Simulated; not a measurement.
**CH3F3OSi: density, localisation and related maps**

Input

```
basis:
  gaussian:
    orbitals: def2-SVPD
crystal:
  periodic: [false, false, false]
  atoms:
    - symbol: C
      position_ang: [-1.245099, 2.361987, -1.867195]
    - symbol: F
      position_ang: [0.563018, -0.192877, -0.716057]
    - symbol: F
      position_ang: [1.865158, 2.016829, -0.727095]
    - symbol: F
      position_ang: [0.661996, 1.247665, 1.440758]
    - symbol: O
      position_ang: [-0.794224, 2.096819, -0.546395]
    - symbol: Si
      position_ang: [0.555961, 1.302652, -0.146857]
    - symbol: H
      position_ang: [-1.430053, 1.425545, -2.419797]
    - symbol: H
      position_ang: [-2.187543, 2.922270, -1.797245]
    - symbol: H
      position_ang: [-0.512022, 2.970233, -2.423206]
hamiltonian:
  xc: {name: PBE0}
output: {forces: true, orbitals: {seedname: orbitals}}
```

Run with:

```sh
dft run input.yaml --threads 2 --pin off --max-ram 4350MiB --events-out events.jsonl --progress --plain --runs-dir runs
```

Geometry: r2SCAN-D4/def2-SVP.

Theory: isolated molecule in a Gaussian basis; Kohn-Sham density functional theory, functional PBE0.

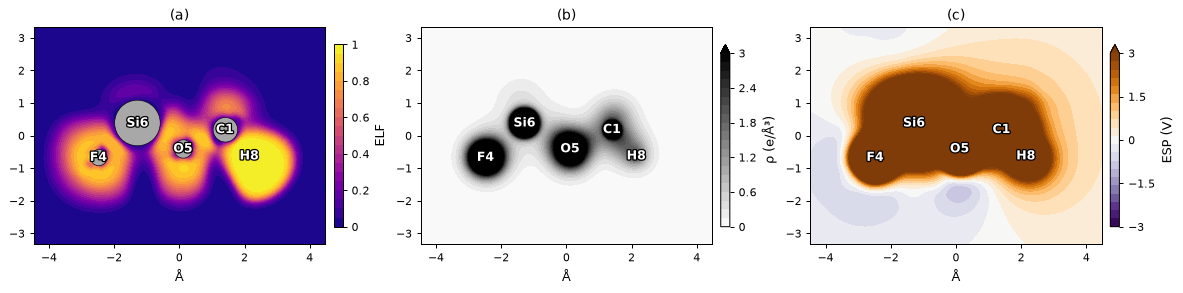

Figure 1. (a) electron localisation function; (b) total electron density; (c) electrostatic potential on the plane of atoms F4, Si6 and O5. Grey discs cover the atomic cores in the ELF map.

Question: What do the fields say about this system?

Answer:
- The plane passes through C, F, O, Si and H nuclei.
- C–O (1.42 Å): ρ is about 2 e/Å³ halfway, with its minimum of 1.6 e/Å³ about 0.5 Å from C; the ELF peaks at about 0.90 between the atoms: a polar covalent bond.
- Si–F (1.59 Å): ρ is about 1.1 e/Å³ halfway; the ELF peaks at about 0.85 in the valence shell of F, 0.7 Å from its nucleus, and is about 0.40 at the midpoint.
- Si–O (1.62 Å): ρ at the midpoint is about 1.2 e/Å³; the ELF peaks at about 0.85 between the atoms, as expected for a short, strongly polar bond.
- C–H (1.10 Å): ρ at the midpoint is about 2 e/Å³; the ELF climbs to about 1 towards the hydrogen, as it does in any bond to H (an ordinary covalent bond to hydrogen).
- The ELF also peaks beside F4 and O5, away from the bonds: lone-pair regions.
- In this plane, outside the dense part of the molecule, the potential is most negative (−0.9 V) near O5.

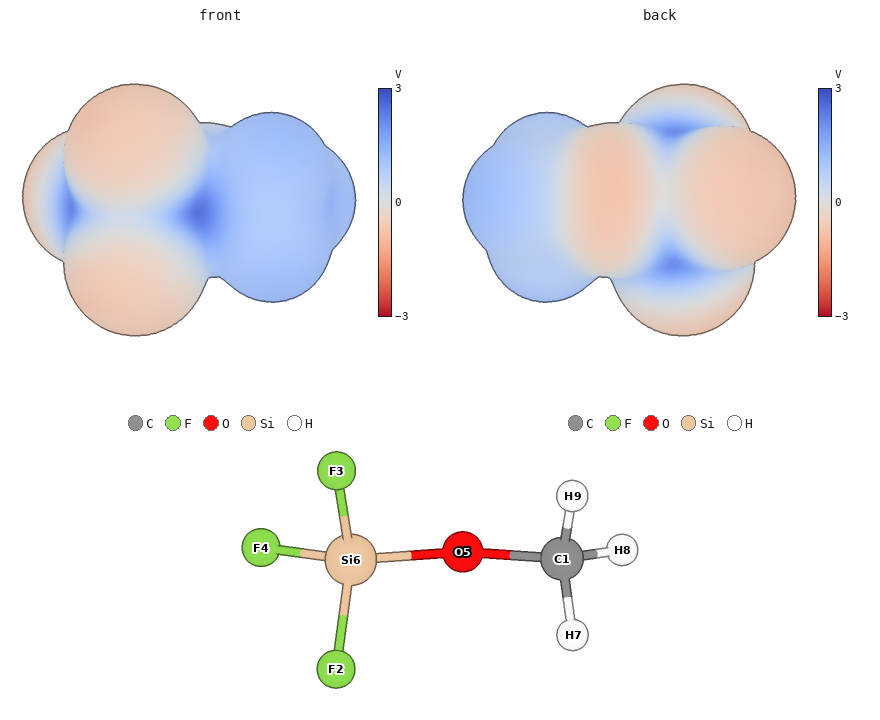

Figure 2. The electrostatic potential painted on the density surface at 0.002 e/bohr³, seen from the front and from behind; the colour scale runs from red (negative) to blue (positive). The bare structure is drawn below in the same view.

Question: Where is the surface potential most negative and most positive?

Answer: The most negative region (about −0.7 V) lies over F3, F4 and O5, the most positive (about +2.1 V) over Si6.

Question: What dipole moment does the calculation give?

Answer: Its dipole moment is 2.54 D.

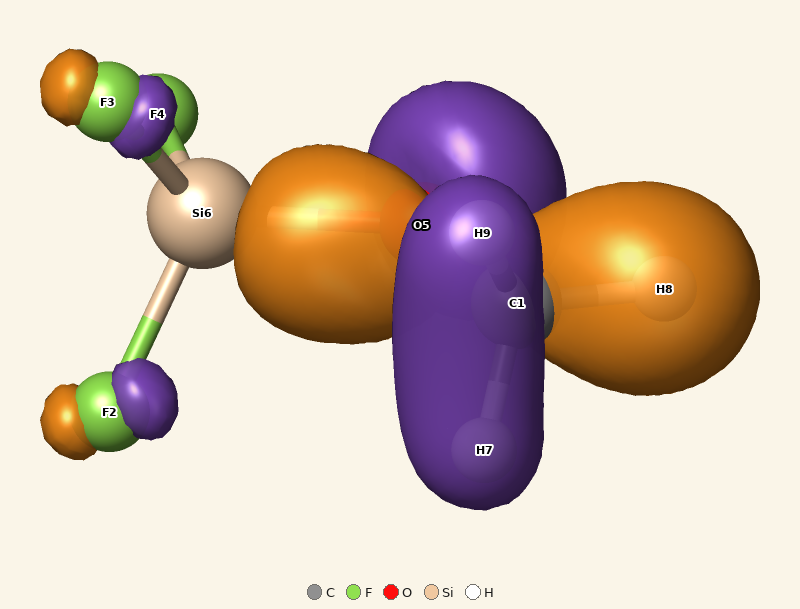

Figure 3. The HOMO−1 at ±0.15 Å⁻³ᐟ² (orange and purple are the two phases), seen at a tilt.

Question: Describe this orbital and give its energy.

Answer: It lies mainly on O5 (about 45 %), C1 (about 20 %), H8 (about 10 %) and Si6 (about 5 %). Its energy is −10.08 eV.

The run behind this (9 atoms in its input) took 2.5 s on 2 threads of Intel Xeon 6975P-C (Granite Rapids). The host was shared, and the program was a development build.
